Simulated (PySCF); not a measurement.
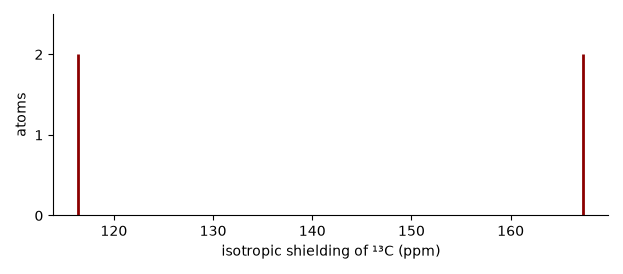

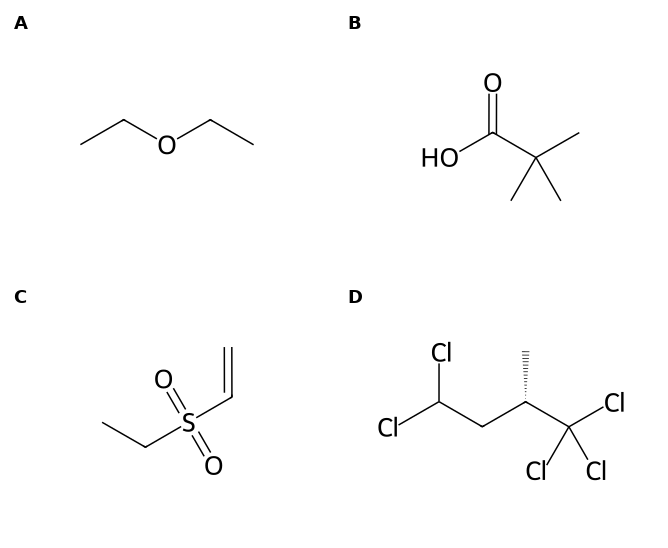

The sticks are computed shieldings of one of the molecules, for one fixed geometry (PBE0-D3(BJ)/def2-SVP) with near-equal lines merged to their mean. Low shielding means a high chemical shift. Method: GIAO PBE0/pcSseg-1 NMR shielding, non-relativistic, IEF-PCM chloroform (PySCF 2.14.0).

Match the spectrum to a structure.

Answer. A, `CCOCC`. Its 4 C atoms give lines at 116.4 (2 atoms), 167.3 (2 atoms) ppm.

Cost: 4 timed runs behind this (PBE0/pcSseg-1 NMR shielding; inputs of 15 to 17 atoms) took 11 to 47 s of wall time each, on one thread of Arm Neoverse V1 or Arm Neoverse V2. The hosts were shared, so the times are rough.
